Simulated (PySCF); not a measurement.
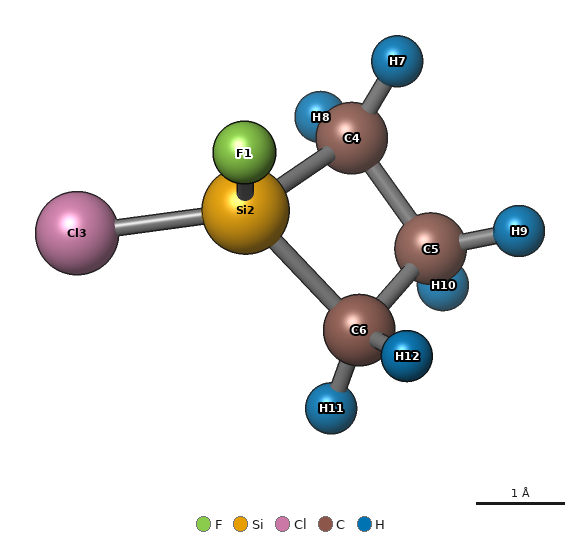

Starting structure of C₃H₆ClFSi. The picture is a ball-and-stick view, seen at a tilt.

The start comes from GFN2-xTB. Its atoms were then displaced at random by about 0.01 Å.

These are results of PBE0-D3(BJ)/def2-SVP geometry optimisation, gas phase in PySCF, not measurements.

```xyz
12

F     2.5547   -0.3068    0.2201
Si    1.1418   -0.1910   -0.6193
Cl    1.6620   -0.4109   -2.5419
C    -0.2542   -1.1534    0.1680
C    -1.0037    0.1577    0.5449
C    -0.0142    1.2080   -0.0288
H    -0.0192   -1.7671    1.0341
H    -0.8655   -1.7718   -0.4990
H    -1.1098    0.2729    1.6522
H    -1.9898    0.2398    0.1138
H    -0.4663    1.8229   -0.7883
H     0.4040    1.8713    0.7353
```

Question: What does the optimiser find from here?

Answer: The energy falls by 4.21 kcal/mol in 6 geometry steps. The largest move after the best rigid fit is that of Cl3, 0.12 Å. By element the largest moves are Cl 0.12 Å, Si 0.09 Å, H 0.08 Å, C 0.05 Å, F 0.04 Å. Some distances before and after: Si2–Cl3 2.004 → 2.061 Å, Si2–C6 1.908 → 1.865 Å, F1–Si2 1.648 → 1.623 Å, C5–H10 1.079 → 1.100 Å. Bond angles that change, for instance: Si2–C4–C5 91.6° → 87.0°, Cl3–Si2–C4 122.8° → 118.2°, Cl3–Si2–C6 122.3° → 118.0°. The run took 62 s on 1 thread of Arm Neoverse V1, on a shared host.

The structure at the end:

```xyz
12

F     2.5369   -0.2723    0.2400
Si    1.1137   -0.1775   -0.5345
Cl    1.5441   -0.3919   -2.5382
C    -0.2744   -1.1974    0.1831
C    -0.9717    0.1562    0.5422
C     0.0086    1.2360   -0.0238
H    -0.0225   -1.8274    1.0486
H    -0.8361   -1.8103   -0.5366
H    -1.1031    0.2645    1.6287
H    -1.9687    0.2327    0.0848
H    -0.4102    1.8436   -0.8386
H     0.4232    1.9156    0.7353
```

The end point in the same view:

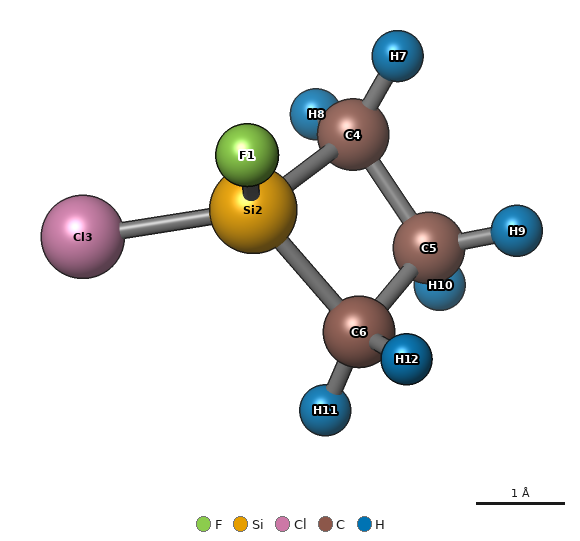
